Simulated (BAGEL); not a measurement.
**O3 (SMILES O=[O+][O-]): levels of theory compared**

Aim: a comparison of 4 runs (HF/STO-3G, HF/def2-SVP, PBE0/def2-SVP, B3LYP/6-31G*) of O3. 

The results are computed with BAGEL 1.2.2.

2 further runs of the same task are left out: 2 set aside as unsound or not needed.

## (1) Starting point

O3 has 3 atoms, charge 0, and is taken as a singlet. SMILES: `O=[O+][O-]`. The shape is that of a PBE0-D4/def2-TZVP optimisation.

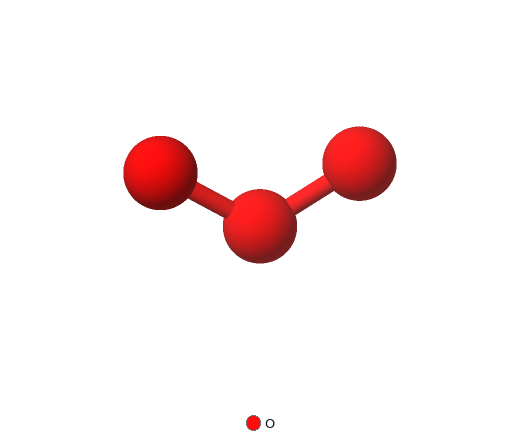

Viewed from a chosen angle; oxygen red.

## (2) The energy at HF/STO-3G (run 1)

The input, hf.json:

```json
{ "bagel": [

{
  "title": "molecule",
  "basis": "sto-3g",
  "df_basis": "qzvpp-jkfit",
  "geometry": [
    { "atom": "O", "xyz": [  1.60381056, -1.01270423,  0.77384285 ] },
    { "atom": "O", "xyz": [ -0.43255831, -0.60017702, -0.30122234 ] },
    { "atom": "O", "xyz": [ -1.17125225,  1.61288125, -0.47262050 ] }
  ]
},
{ "title": "hf", "df": "false" },
{ "title": "print", "file": "orbitals.molden", "orbitals": "true" }

]}
```

Run with:

```bash
$ BAGEL_NUM_THREADS=1 BAGEL hf.json > hf.out
```

Output:

```text
* using 1 threads per process

  ===============================================================
  ===============================================================

  *** Geometry ***

  { "atom" : "O", "xyz" : [      1.603811,     -1.012704,      0.773843 ] },
  { "atom" : "O", "xyz" : [     -0.432558,     -0.600177,     -0.301222 ] },
  { "atom" : "O", "xyz" : [     -1.171252,      1.612881,     -0.472620 ] },

  Number of auxiliary basis functions:      231

  Since a DF basis is specified, we compute 2- and 3-index integrals:
    o Being stored without compression. Storage requirement is 0.000 GB

  Number of basis functions:       15
  Number of electrons      :       24

    * METHOD: MOLECULE                             0.03

  *** RHF ***

  === Nuclear Repulsion ===
    70.6416483513

      * DIIS with orbital gradients will be used.

  === RHF iteration (sto-3g) ===
      0       -221.04104074          0.07158464           0.01
      1       -221.21639686          0.03779441           0.00
      2       -221.27767151          0.00575561           0.00
      3       -221.28038894          0.00391050           0.00
      4       -221.28158037          0.00104013           0.00
      5       -221.28176499          0.00039983           0.00
      6       -221.28179424          0.00014857           0.00
      7       -221.28179921          0.00005371           0.00
      8       -221.28179976          0.00003105           0.00
      9       -221.28179994          0.00000883           0.00
     10       -221.28179994          0.00000286           0.00
     11       -221.28179994          0.00000157           0.00
     12       -221.28179994          0.00000058           0.00
     13       -221.28179994          0.00000018           0.00
     14       -221.28179994          0.00000009           0.00
     15       -221.28179994          0.00000002           0.00
     16       -221.28179994          0.00000001           0.00
    * SCF iteration converged.

    * Permanent dipole moment:
           (    0.109411,     0.151790,     0.076189) a.u.

    * METHOD: HF                                   0.10

    * METHOD: PRINT                                0.00

  ===============================================================
```

It took 0.45 s on 1 thread of Intel Xeon Platinum 8488C (Sapphire Rapids), shared host; peak memory 0.079 GiB.

## (3) A single-point energy at HF/def2-SVP (run 2)

The input, calc.json:

```json
{ "bagel" : [

{
  "title" : "molecule",
  "basis" : "svp",
  "df_basis" : "qzvpp-jkfit",
  "geometry" : [
    { "atom" : "O", "xyz" : [     1.60381056,    -1.01270423,     0.77384285 ] },
    { "atom" : "O", "xyz" : [    -0.43255831,    -0.60017702,    -0.30122234 ] },
    { "atom" : "O", "xyz" : [    -1.17125225,     1.61288125,    -0.47262050 ] }
  ]
},

{
  "title" : "hf",
  "df" : false
},

{
  "title" : "print",
  "file" : "orbitals.molden",
  "orbitals" : true
}

]}
```

Run with:

```bash
$ BAGEL_NUM_THREADS=1 BAGEL calc.json > calc.out
```

Output:

```text
* using 1 threads per process

  ===============================================================
  ===============================================================

  *** Geometry ***

  { "atom" : "O", "xyz" : [      1.603811,     -1.012704,      0.773843 ] },
  { "atom" : "O", "xyz" : [     -0.432558,     -0.600177,     -0.301222 ] },
  { "atom" : "O", "xyz" : [     -1.171252,      1.612881,     -0.472620 ] },

  Number of auxiliary basis functions:      231

  Since a DF basis is specified, we compute 2- and 3-index integrals:
    o Being stored without compression. Storage requirement is 0.003 GB

  Number of basis functions:       42
  Number of electrons      :       24

    * METHOD: MOLECULE                             0.04

  *** RHF ***

  === Nuclear Repulsion ===
    70.6416483513

      * DIIS with orbital gradients will be used.

  === RHF iteration (svp) ===
      0       -219.82646359          0.06511531           0.04
      1       -223.18514556          0.08017238           0.03
      2       -224.02359778          0.01472734           0.03
      3       -224.05929300          0.00675477           0.05
      4       -224.06753663          0.00239654           0.03
      5       -224.06845339          0.00093074           0.03
      6       -224.06881979          0.00057221           0.03
      7       -224.06897549          0.00030328           0.03
      8       -224.06903776          0.00011840           0.05
      9       -224.06904646          0.00002781           0.03
     10       -224.06904665          0.00001777           0.03
     11       -224.06904678          0.00000572           0.03
     12       -224.06904679          0.00000182           0.04
     13       -224.06904680          0.00000130           0.03
     14       -224.06904680          0.00000039           0.03
     15       -224.06904680          0.00000026           0.04
     16       -224.06904680          0.00000007           0.03
     17       -224.06904680          0.00000004           0.03
     18       -224.06904680          0.00000002           0.03
     19       -224.06904680          0.00000001           0.03
    * SCF iteration converged.

    * Permanent dipole moment:
           (    0.176222,     0.244471,     0.122712) a.u.

    * METHOD: HF                                   0.70

    * METHOD: PRINT                                0.00

  ===============================================================
```

Run time: 0.97 s. Hardware: 1 thread of Intel Xeon Platinum 8488C (Sapphire Rapids), shared host; peak memory 0.079 GiB.

## (4) Energy and forces at PBE0/def2-SVP (density fitting with qzvpp-jkfit) (run 3)

The input, input.json:

```json
{ "bagel" : [

{
  "title" : "molecule",
  "basis" : "svp",
  "df_basis" : "qzvpp-jkfit",
  "angstrom" : "false",
  "geometry" : [
    { "atom" : "O", "xyz" : [     1.60381056,    -1.01270423,     0.77384285 ] },
    { "atom" : "O", "xyz" : [    -0.43255831,    -0.60017702,    -0.30122234 ] },
    { "atom" : "O", "xyz" : [    -1.17125225,     1.61288125,    -0.47262050 ] }
  ]
},

{
  "title" : "force",
  "method" : [
    {
      "title" : "ks",
      "xc_func" : "pbe0",
      "charge" : 0
    }
  ]
}

]}
```

Run with:

```bash
$ BAGEL_NUM_THREADS=1 BAGEL input.json > input.out
```

Output:

```text
* using 1 threads per process

  ===============================================================
  ===============================================================

  *** Geometry ***

  { "atom" : "O", "xyz" : [      1.603811,     -1.012704,      0.773843 ] },
  { "atom" : "O", "xyz" : [     -0.432558,     -0.600177,     -0.301222 ] },
  { "atom" : "O", "xyz" : [     -1.171252,      1.612881,     -0.472620 ] },

  Number of auxiliary basis functions:      231

  Since a DF basis is specified, we compute 2- and 3-index integrals:
    o Being stored without compression. Storage requirement is 0.003 GB

  Number of basis functions:       42
  Number of electrons      :       24

    * METHOD: MOLECULE                             0.06

  The gradients will be computed analytically.

  *** Kohn-Sham DFT ***

    * Removing 3869 points whose weight is below 1.00e-10
    * Grid points: 40849

  === Nuclear Repulsion ===
    70.6416483513

       - DIIS with orbital gradients will be used.

  === KS iteration (pbe0 / svp) ===
      0       -209.38464776          0.21849620           0.09
      1       -212.49596993          0.26861751           0.07
      2       -211.41120579          0.29161490           0.06
      3       -224.47359498          0.06876988           0.04
      4       -224.57163206          0.05963932           0.05
      5       -224.86287850          0.02961578           0.04
      6       -224.98632306          0.00924801           0.05
      7       -224.99814323          0.00109593           0.04
      8       -224.99834036          0.00013218           0.04
      9       -224.99834371          0.00003022           0.05
     10       -224.99834382          0.00001119           0.04
     11       -224.99834383          0.00000399           0.04
     12       -224.99834384          0.00000099           0.04
     13       -224.99834384          0.00000024           0.04
     14       -224.99834384          0.00000002           0.04
     15       -224.99834384          0.00000001           0.04
    * SCF iteration converged.

    * Permanent dipole moment:
           (    0.138756,     0.192507,     0.096624) a.u.

  * Nuclear energy gradient

    o Atom   0
        x          0.0043834458
        y         -0.0006329651
        z          0.0023431062
    o Atom   1
        x         -0.0030184125
        y         -0.0041774283
        z         -0.0020970458
    o Atom   2
        x         -0.0013636016
        y          0.0048081276
        z         -0.0002444765
  * Gradient computed with                              0.67

    * METHOD: FORCE                                1.57

  ===============================================================
```

Run time: 1.9 s. Hardware: 1 thread of Intel Xeon Platinum 8488C (Sapphire Rapids), shared host; peak memory 0.23 GiB.

## (5) Energy and forces at B3LYP/6-31G(d) (density fitting with qzvpp-jkfit, Cartesian functions) (run 4)

The input, input.json:

```json
{ "bagel": [

{
  "title": "molecule",
  "basis": "6-31gs.json",
  "df_basis": "qzvpp-jkfit",
  "angstrom": true,
  "cartesian": true,
  "geometry": [
    { "atom": "O", "xyz": [       0.848700,      -0.535900,       0.409500 ] },
    { "atom": "O", "xyz": [      -0.228900,      -0.317600,      -0.159400 ] },
    { "atom": "O", "xyz": [      -0.619800,       0.853500,      -0.250100 ] }
  ]
},

{
  "title": "force",
  "method": [
    {
      "title": "ks",
      "xc_func": "b3lyp"
    }
  ]
}

]}
```

The basis set 6-31G* is read from a file made from the Basis Set Exchange's data (not shown).

Run with:

```bash
$ BAGEL_NUM_THREADS=1 BAGEL input.json > input.out
```

Output:

```text
* using 1 threads per process

  ===============================================================
  ===============================================================

  Cartesian basis functions are used
  *** Geometry ***

  { "atom" : "O", "xyz" : [      1.603811,     -1.012704,      0.773843 ] },
  { "atom" : "O", "xyz" : [     -0.432558,     -0.600177,     -0.301222 ] },
  { "atom" : "O", "xyz" : [     -1.171252,      1.612881,     -0.472621 ] },

  Number of auxiliary basis functions:      279

  Since a DF basis is specified, we compute 2- and 3-index integrals:
    o Being stored without compression. Storage requirement is 0.005 GB

  Number of basis functions:       45
  Number of electrons      :       24

    * METHOD: MOLECULE                             0.07

  The gradients will be computed analytically.

  *** Kohn-Sham DFT ***

    * Removing 3869 points whose weight is below 1.00e-10
    * Grid points: 40849

  === Nuclear Repulsion ===
    70.6416483284

       - DIIS with orbital gradients will be used.

  === KS iteration (b3lyp / 6-31gs.json) ===
      0       -209.64465792          0.20409262           0.09
      1       -210.23473818          0.25245776           0.06
      2       -209.87326328          0.23767283           0.05
      3       -223.25548266          0.13352969           0.05
      4       -225.33504543          0.02110468           0.05
      5       -225.33226602          0.02140801           0.05
      6       -225.37732690          0.01365208           0.05
      7       -225.40460450          0.00120678           0.07
      8       -225.40484507          0.00021937           0.09
      9       -225.40485256          0.00003074           0.07
     10       -225.40485270          0.00000608           0.06
     11       -225.40485271          0.00000109           0.06
     12       -225.40485271          0.00000170           0.05
     13       -225.40485271          0.00000008           0.05
     14       -225.40485271          0.00000002           0.05
     15       -225.40485271          0.00000001           0.05
    * SCF iteration converged.

    * Permanent dipole moment:
           (    0.135075,     0.187402,     0.094060) a.u.

  * Nuclear energy gradient

    o Atom   0
        x         -0.0287500887
        y          0.0062527598
        z         -0.0151300619
    o Atom   1
        x          0.0179465604
        y          0.0249160985
        z          0.0125019421
    o Atom   2
        x          0.0108025134
        y         -0.0311673374
        z          0.0026311513
  * Gradient computed with                              0.81

    * METHOD: FORCE                                1.86

  ===============================================================
```

Run time: 2.2 s. Hardware: 1 thread of Intel Xeon Platinum 8488C (Sapphire Rapids), shared host; peak memory 0.25 GiB.

## (6) Overview of the runs

```csv
run,level,integral approximation,task,energy (Eh),dipole moment (D),wall time
1,HF/STO-3G,none,energy,-221.281800,0.51,0.45 s
2,HF/def2-SVP,none,energy,-224.069047,0.83,0.97 s
3,PBE0/def2-SVP (density fitting with qzvpp-jkfit),qzvpp-jkfit,gradient,-224.998344,0.65,1.9 s
4,"B3LYP/6-31G* (density fitting with qzvpp-jkfit, Cartesian functions)",qzvpp-jkfit,gradient,-225.404853,0.63,2.2 s
```

## (7) Results

```
                       quantity          value
            run 4: total energy  -225.40485 Eh
           run 4: dipole moment         0.63 D
run 4: largest force on an atom     1.705 eV/Å
```

In words: The dipole moment (its size) runs from 0.51 D (HF/STO-3G) to 0.83 D (HF/def2-SVP). Totals of different functionals can't be ranked against each other. In run 1 the basis is minimal, so the values are rough. All runs together took 5.6 s, the longest 2.2 s.
